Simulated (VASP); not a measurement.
**Run report: NaCr, geometry relaxation (part 1 of 2)**

System: NaCr (Pm-3m, 2 atoms in the cell).
Method: Kohn-Sham DFT of a periodic cell, MS2, VASP PAW PBE potentials, recommended (VASP 6.6.1).

The structure was made by swapping elements on the sites of another compound; it need not be a known phase. The run did not end well.

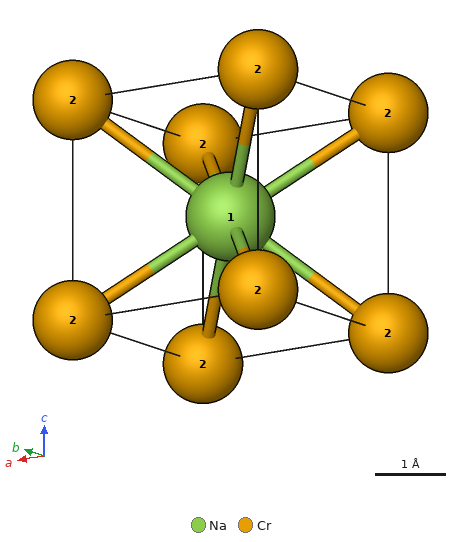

*The input geometry (ball-and-stick view of the cell of the calculation, seen at an oblique angle; atoms are numbered from 1 in the order of the input).*

Near neighbours in the crystal (not all of them lie inside the picture): Na has 8 Cr at 2.83 Å; Cr has 8 Na at 2.83 Å.

INCAR:
```
SYSTEM = NaCr
PREC = Accurate
ENCUT = 600
EDIFF = 1E-6
ISMEAR = 1
SIGMA = 0.1
LREAL = .FALSE.
LASPH = .TRUE.
NELM = 150
ALGO = Normal
ISIF = 3
LWAVE = .FALSE.
LCHARG = .FALSE.
ISPIN = 2
MAGMOM = 0 3
LORBIT = 11
LMAXMIX = 4
METAGGA = MS2
LMIXTAU = .TRUE.
IBRION = 2
NSW = 40
EDIFFG = -0.01
```

KPOINTS:
```
regular mesh
0
G
  8 8 8
  0 0 0
```

POSCAR:
```
NaCr
1.0
    3.2638326300      0.0000000000      0.0000000000
    0.0000000000      3.2638326300      0.0000000000
    0.0000000000      0.0000000000      3.2638326300
Na Cr
1 1
Direct
    0.5000000000      0.5000000000      0.5000000000
    0.0000000000      0.0000000000      0.0000000000
```

Machine: 1 thread of Intel Xeon @ 2.50GHz (Skylake/Cascade Lake), 128 GiB of memory available, shared host.

Run as:
```bash
cat potpaw_PBE.64/Na_pv/POTCAR potpaw_PBE.64/Cr_pv/POTCAR > POTCAR
mpirun -np 1 vasp_std > vasp.out
```

OSZICAR:
```
N       E                     dE             d eps       ncg     rms          rms(c)
DAV:   1     0.169070945304E+03    0.16907E+03   -0.11394E+04  2100   0.162E+03
DAV:   2    -0.148759153244E+02   -0.18395E+03   -0.18119E+03  2149   0.432E+02
DAV:   3    -0.208193570882E+02   -0.59434E+01   -0.58717E+01  2576   0.879E+01
DAV:   4    -0.209342545913E+02   -0.11490E+00   -0.11448E+00  2768   0.117E+01
DAV:   5    -0.209371931011E+02   -0.29385E-02   -0.29380E-02  2840   0.155E+00    0.147E+01
DAV:   6    -0.189558657914E+02    0.19813E+01   -0.58333E+01  2920   0.588E+01    0.303E+01
DAV:   7    -0.155233780845E+02    0.34325E+01   -0.12364E+01  2278   0.345E+01    0.108E+01
DAV:   8    -0.157107307725E+02   -0.18735E+00   -0.57226E-01  2579   0.702E+00    0.722E+00
DAV:   9    -0.156551512514E+02    0.55580E-01   -0.40045E-01  2368   0.494E+00    0.404E+00
DAV:  10    -0.156642951163E+02   -0.91439E-02   -0.28562E-01  2914   0.310E+00    0.221E+00
DAV:  11    -0.156653205134E+02   -0.10254E-02   -0.33193E-02  2442   0.104E+00    0.161E+00
DAV:  12    -0.156633243686E+02    0.19961E-02   -0.36671E-02  2498   0.141E+00    0.418E-01
DAV:  13    -0.156638976273E+02   -0.57326E-03   -0.13193E-03  2443   0.358E-01    0.171E-01
DAV:  14    -0.156642852506E+02   -0.38762E-03   -0.40347E-04  2473   0.165E-01    0.146E-01
DAV:  15    -0.156647236422E+02   -0.43839E-03   -0.16463E-04  2594   0.942E-02    0.890E-02
DAV:  16    -0.156647439447E+02   -0.20302E-04   -0.10830E-04  2374   0.888E-02    0.616E-02
DAV:  17    -0.156649146562E+02   -0.17071E-03   -0.32398E-05  2855   0.313E-02    0.326E-02
DAV:  18    -0.156649137300E+02    0.92618E-06   -0.91730E-06  2676   0.197E-02
   1 F= -.15664914E+02 E0= -.15665016E+02  d E =-.156649E+02  mag=     4.6360
       N       E                     dE             d eps       ncg     rms          rms(c)
DAV:   1    -0.377635829729E+02   -0.22099E+02   -0.31834E+02  2429   0.301E+02    0.692E+02
```

Parts of OUTCAR:
```
SYSTEM = NaCr
   PREC = Accurate
   ENCUT = 600
   EDIFF = 1E-6
   ISMEAR = 1
   LREAL = .FALSE.
   LASPH = .TRUE.
   NELM = 150
   ISIF = 3
   ISPIN = 2
   LORBIT = 11
   METAGGA = MS2
   IBRION = 2
   NSW = 40
   EDIFFG = -0.01

 ion  position               nearest neighbor table
   1  0.500  0.500  0.500-   2 2.83   2 2.83   2 2.83   2 2.83   2 2.83   2 2.83   2 2.83   2 2.83

   2  0.000  0.000  0.000-   1 2.83   1 2.83   1 2.83   1 2.83   1 2.83   1 2.83   1 2.83   1 2.83

  LATTYP: Found a simple cubic cell.
 ALAT       =     3.2638326300

  Lattice vectors:

 A1 = (   3.2638326300,   0.0000000000,   0.0000000000)
 A2 = (   0.0000000000,   3.2638326300,   0.0000000000)
 A3 = (   0.0000000000,   0.0000000000,   3.2638326300)

Analysis of symmetry for initial positions (statically):
=====================================================================
 Subroutine PRICEL returns:
 Original cell was already a primitive cell.

 Routine SETGRP: Setting up the symmetry group for a
 simple cubic supercell.

 Subroutine GETGRP returns: Found 48 space group operations
 (whereof 48 operations were pure point group operations)
 out of a pool of 48 trial point group operations.

The static configuration has the point symmetry O_h .

Analysis of symmetry for dynamics (positions and initial velocities):
=====================================================================
 Subroutine PRICEL returns:
 Original cell was already a primitive cell.

 Routine SETGRP: Setting up the symmetry group for a
 simple cubic supercell.

 Subroutine GETGRP returns: Found 48 space group operations
 (whereof 48 operations were pure point group operations)
 out of a pool of 48 trial point group operations.

The dynamic configuration has the point symmetry O_h .

Analysis of structural, dynamic, and magnetic symmetry:
=====================================================================
 Subroutine PRICEL returns:
 Original cell was already a primitive cell.

 Routine SETGRP: Setting up the symmetry group for a
 simple cubic supercell.

 Subroutine GETGRP returns: Found 48 space group operations
 (whereof 48 operations were pure point group operations)
 out of a pool of 48 trial point group operations.

The overall configuration has the point symmetry O_h .

 Subroutine INISYM returns: Found 48 space group operations
 (whereof 48 operations are pure point group operations),
 and found     1 'primitive' translations

----------------------------------------------------------------------------------------

                                     Primitive cell

  volume of cell :      34.7683

  direct lattice vectors                    reciprocal lattice vectors
     3.263832630  0.000000000  0.000000000     0.306388260  0.000000000  0.000000000
     0.000000000  3.263832630  0.000000000     0.000000000  0.306388260  0.000000000
     0.000000000  0.000000000  3.263832630     0.000000000  0.000000000  0.306388260

  length of vectors
     3.263832630  3.263832630  3.263832630     0.306388260  0.306388260  0.306388260

  position of ions in fractional coordinates (direct lattice)
     0.500000000  0.500000000  0.500000000
     0.000000000  0.000000000  0.000000000

  ion indices of the primitive-cell ions
   primitive index   ion index
                 1           1
                 2           2

----------------------------------------------------------------------------------------

 KPOINTS: regular mesh

Automatic generation of k-mesh.
 Grid dimensions read from file:
 generate k-points for:    8    8    8

 Generating k-lattice:

  Cartesian coordinates                     Fractional coordinates (reciprocal lattice)
     0.038298532  0.000000000  0.000000000     0.125000000  0.000000000  0.000000000
     0.000000000  0.038298532  0.000000000     0.000000000  0.125000000  0.000000000
     0.000000000  0.000000000  0.038298532     0.000000000  0.000000000  0.125000000

  Length of vectors
     0.038298532  0.038298532  0.038298532

  Shift w.r.t. Gamma in fractional coordinates (k-lattice)
     0.000000000  0.000000000  0.000000000

 Subroutine IBZKPT returns following result:
 ===========================================

 Found     35 irreducible k-points:

 Following reciprocal coordinates:
            Coordinates               Weight
  0.000000  0.000000  0.000000      1.000000
  0.125000  0.000000  0.000000      6.000000
  0.250000  0.000000  0.000000      6.000000
  0.375000  0.000000  0.000000      6.000000
  0.500000  0.000000  0.000000      3.000000
  0.125000  0.125000  0.000000     12.000000
  0.250000  0.125000  0.000000     24.000000
  0.375000  0.125000  0.000000     24.000000
  0.500000  0.125000  0.000000     12.000000
  0.250000  0.250000  0.000000     12.000000
  0.375000  0.250000  0.000000     24.000000
  0.500000  0.250000  0.000000     12.000000
  0.375000  0.375000  0.000000     12.000000
  0.500000  0.375000  0.000000     12.000000
  0.500000  0.500000  0.000000      3.000000
  0.125000  0.125000  0.125000      8.000000
  0.250000  0.125000  0.125000     24.000000
  0.375000  0.125000  0.125000     24.000000
  0.500000  0.125000  0.125000     12.000000
  0.250000  0.250000  0.125000     24.000000
  0.375000  0.250000  0.125000     48.000000
  0.500000  0.250000  0.125000     24.000000
  0.375000  0.375000  0.125000     24.000000
  0.500000  0.375000  0.125000     24.000000
 [... further k-points ...]
   k-points           NKPTS =     35   k-points in BZ     NKDIM =     35   number of bands    NBANDS=     15
   number of dos      NEDOS =    301   number of ions     NIONS =      2
   total plane-waves  NPLWV =  21952
   dimension x,y,z NGX =    28 NGY =   28 NGZ =   28
   dimension x,y,z NGXF=    56 NGYF=   56 NGZF=   56
   ions per type =               1   1
   NGX,Y,Z   is equivalent  to a cutoff of  14.26, 14.26, 14.26 a.u.
   NGXF,Y,Z  is equivalent  to a cutoff of  28.52, 28.52, 28.52 a.u.
 SYSTEM =  NaCr
   PREC   = accura    normal or accurate (medium, high low for compatibility)
   ISTART =      0    job   : 0-new  1-cont  2-samecut
   ICHARG =      2    charge: 1-file 2-atom 10-const
   ISPIN  =      2    spin polarized calculation?
   LNONCOLLINEAR =      F non collinear calculations
   LSORBIT =      F    spin-orbit coupling
   LASPH  =      T    aspherical Exc in radial PAW
   ENCUT  =  600.0 eV  44.10 Ry    6.64 a.u.   6.52  6.52  6.52*2*pi/ulx,y,z
   NELM   =    150;   NELMIN=  2; NELMDL= -5     # of ELM steps
   EDIFF  = 0.1E-05   stopping-criterion for ELM
   LREAL  =      F    real-space projection
   EDIFFG = -.1E-01   stopping-criterion for IOM
   NSW    =     40    number of steps for IOM
   IBRION =      2    ionic relax: 0-MD 1-quasi-New 2-CG
   NFREE  =      1    steps in history (QN), initial steepest desc. (CG)
   ISIF   =      3    stress and relaxation
   ISYM   =      2    0-nonsym 1-usesym 2-fastsym
   POTIM  = 0.5000    time-step for ionic-motion
   TEBEG  =    0.0;   TEEND  =   0.0 temperature during run
   PSTRESS=    0.0 pullay stress
   NELECT =      19.0000    total number of electrons
   NUPDOWN=      -1.0000    fix difference up-down
   EMIN   =  10.00;   EMAX   =-10.00  energy-range for DOS
   EFERMI =   0.00;   METHOD = LEGACY
   ISMEAR =     1;   SIGMA  =   0.10  broadening in eV -4-tet -1-fermi 0-gaus
   EFERMI_NEDOS =   21; number of points for ismear=-14 and -15
   IALGO  =     38    algorithm
   IMIX   =      4    mixing-type and parameters
     AMIX     =   0.40;   BMIX     =  1.00
     AMIX_MAG =   1.60;   BMIX_MAG =  1.00
  volume/ion in A,a.u.               =      17.38       117.31
  Fermi-wavevector in a.u.,A,eV,Ry     =   1.338438  2.529280 24.373686  1.791415
  Thomas-Fermi vector in A             =   2.466908
   LORBIT       =     11    0 simple, 1 ext, 2 COOP (PROOUT), +10 PAW based schemes
   METAGGA = MS2    functional components
   LHFCALC =     F    Hartree Fock is set to
   AEXX    =    0.0000 exact exchange contribution
   IVDW    =     0    specifies the selected vdW correction
   LEPSILON=     F    determine dielectric tensor
   LRPA    =     F    only Hartree local field effects (RPA)
 conjugate gradient relaxation of ions
 spin polarized calculation
 Methfessel and Paxton  Order N= 1 SIGMA  =   0.10
  energy-cutoff  :      600.00
  volume of cell :       34.77
 maximum number of plane-waves:      1189
 NGX is ok and might be reduce to    28
   NGX = 13   NGY = 13   NGZ = 13

--------------------------------------- Ionic step        1  -------------------------------------------

 number of electron      19.0000004 magnetization       4.6346035
```

Run time: the MS2 cell relaxation behind this (2 atoms in its input) lasted 3.2 min of wall time on one MPI rank of Intel Xeon Platinum 8259CL (Skylake/Cascade Lake). The machine was shared, so the time is rough.
